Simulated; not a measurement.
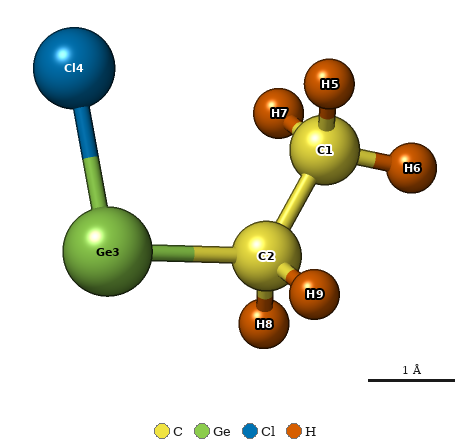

Fig. 1: The structure (ball-and-stick view, seen at an oblique angle; atoms are numbered from 1 in the order of the input). Sticks mark near contacts.

# What a change does: single-point calculation on C$_{2}$H$_{5}$ClGe

System: C$_{2}$H$_{5}$ClGe.
Method of run 1: RKS wB97M-V/def2-SVP.

The geometry comes from this level: PBE0-D4/def2-TZVP. Text and figures count atoms from 1; the logs count them from 0 in places.

**Input, run 1**
```yaml
crystal:
  periodic: [false, false, false]
  atoms:
    - {symbol: C, position_ang: [-0.161689, 0.922791, -0.026233]}
    - {symbol: C, position_ang: [-0.082992, -0.427522, 0.659607]}
    - {symbol: Ge, position_ang: [0.544582, -2.051473, -0.311276]}
    - {symbol: Cl, position_ang: [0.831900, -1.193064, -2.312928]}
    - {symbol: H, position_ang: [-0.824953, 0.891358, -0.892547]}
    - {symbol: H, position_ang: [-0.532990, 1.695991, 0.652515]}
    - {symbol: H, position_ang: [0.816583, 1.241618, -0.391464]}
    - {symbol: H, position_ang: [0.562006, -0.391144, 1.550519]}
    - {symbol: H, position_ang: [-1.064047, -0.734854, 1.054806]}
basis:
  gaussian: {orbitals: def2-SVP}
hamiltonian: {xc: {name: wB97M-V}}
output: {orbitals: {seedname: orbitals}}
```

Hardware: 4 CPU threads, shared host.

**Output (run 1)**
```
Functional definition: wB97M-V
  parameter omega = 0.3/bohr
  parameter cx = 0.15
  parameter cx01 = 1.007
  parameter cx10 = 0.259
  parameter css00 = 0.443
  parameter css04 = -1.437
  parameter css10 = -4.535
  parameter css20 = -3.390
  parameter css43 = 4.278
  parameter cos00 = 1.000
  parameter cos10 = 1.358
  parameter cos20 = 2.924
  parameter cos21 = -8.812
  parameter cos60 = -1.390
  parameter cos61 = 9.142
  parameter b = 6.0
  parameter c = 0.01
  gx(w, u) = 1 - cx + cx01*u + cx10*w
  gss(w, u) = css00 + css04*u^4 + css10*w + css20*w^2 + css43*w^4*u^3
  gos(w, u) = cos00 + cos10*w + (cos20 + cos21*u)*w^2 + (cos60 + cos61*u)*w^6
  exchange = spin_sum(e_x_unif_sr(omega)*gx(b97_w, b97_u_x)) + cx*exact_x_sr(omega) + exact_x_lr(omega)
  correlation = spin_sum(e_c_pw_mod_same_spin*gss(b97_w, b97_u_same))
      + integral(e_c_pw_mod_opposite_spin*gos(b97_w_opposite, b97_u_opposite)) + vv10(b, c)
1030 factors; integrals over basis functions are off by at most 1.2e-3 eV
272 factors; integrals over basis functions are off by at most 6.1e-6 eV
mean field evaluation 1: about -71175.5303 eV, gradient 4.0e1 eV
mean field evaluation 2: about -71176.7109 eV, gradient 3.5e1 eV
mean field evaluation 4: about -71179.5801 eV, gradient 1.2e0 eV
mean field evaluation 8: about -71179.6397 eV, gradient 4.2e-2 eV
mean field evaluation 16: about -71179.6398 eV, gradient 3.4e-5 eV
mean field -71179.63975367 eV, -2615.8035136547 hartree, gradient 3.4e-5 eV, S^2 0.000000; 0 other end points of the search recorded, 0 dependent functions left out
reference -71179.63979173 eV, -2615.8035150534 hartree; 33, 33 occupied and 70, 70 virtual orbitals, 1030 factors
Total energy: -71179.63979173 eV, -2615.8035150534 hartree
```

The input of run 2 differs as follows (lines with − go, lines with + come):
```diff
-  gaussian: {orbitals: def2-SVP}
+  gaussian: {orbitals: "def2-QZVPP.json"}
```

How does run 2 compare with run 1?

The total energy of run 2 is 358.2 kcal/mol lower, which measures the change of settings and not a stability. The HOMO goes from −8.69 to −8.81 eV. The LUMO goes from −0.49 to −0.68 eV. The basis functions go from 103 to 423.

**Output (run 2)**
```
Functional definition: wB97M-V
  parameter omega = 0.3/bohr
  parameter cx = 0.15
  parameter cx01 = 1.007
  parameter cx10 = 0.259
  parameter css00 = 0.443
  parameter css04 = -1.437
  parameter css10 = -4.535
  parameter css20 = -3.390
  parameter css43 = 4.278
  parameter cos00 = 1.000
  parameter cos10 = 1.358
  parameter cos20 = 2.924
  parameter cos21 = -8.812
  parameter cos60 = -1.390
  parameter cos61 = 9.142
  parameter b = 6.0
  parameter c = 0.01
  gx(w, u) = 1 - cx + cx01*u + cx10*w
  gss(w, u) = css00 + css04*u^4 + css10*w + css20*w^2 + css43*w^4*u^3
  gos(w, u) = cos00 + cos10*w + (cos20 + cos21*u)*w^2 + (cos60 + cos61*u)*w^6
  exchange = spin_sum(e_x_unif_sr(omega)*gx(b97_w, b97_u_x)) + cx*exact_x_sr(omega) + exact_x_lr(omega)
  correlation = spin_sum(e_c_pw_mod_same_spin*gss(b97_w, b97_u_same))
      + integral(e_c_pw_mod_opposite_spin*gos(b97_w_opposite, b97_u_opposite)) + vv10(b, c)
1550 factors; their error is unknown
330 factors; integrals over basis functions are off by at most 5.2e-5 eV
mean field evaluation 1: about -71188.6483 eV, gradient 5.3e1 eV
mean field evaluation 2: about -71189.7265 eV, gradient 5.0e1 eV
mean field evaluation 4: about -71195.0757 eV, gradient 2.6e0 eV
mean field evaluation 8: about -71195.0888 eV, gradient 6.4e-2 eV
mean field evaluation 16: about -71195.1743 eV, gradient 1.1e-4 eV
mean field -71195.17427421 eV, -2616.3743967549 hartree, gradient 3.5e-5 eV, S^2 0.000000; 0 other end points of the search recorded, 0 dependent functions left out
reference -71195.17432839 eV, -2616.3743987458 hartree; 33, 33 occupied and 390, 390 virtual orbitals, 1550 factors
Total energy: -71195.17432839 eV, -2616.3743987458 hartree
```

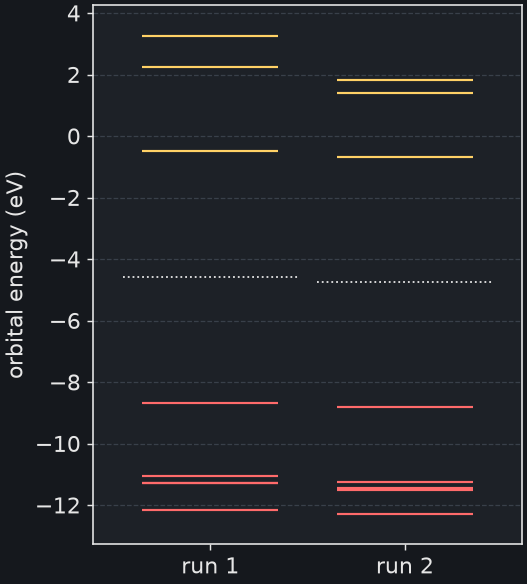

Fig. 2: The five highest filled and three lowest empty orbital energies of the two runs; the dotted lines part filled from empty levels. The HOMO–LUMO gap is 8.20 eV in run 1 and 8.13 eV in run 2.

**The two runs side by side**

| quantity | run 1 | run 2 |
| --- | --- | --- |
| outcome | converged | converged |
| total energy (hartree) | −2615.803515 | −2616.374399 |
| HOMO (eV) | −8.69 | −8.81 |
| LUMO (eV) | −0.49 | −0.68 |
| basis functions | 103 | 423 |
| wall time (shared host) | 3.1 s | 13 s |
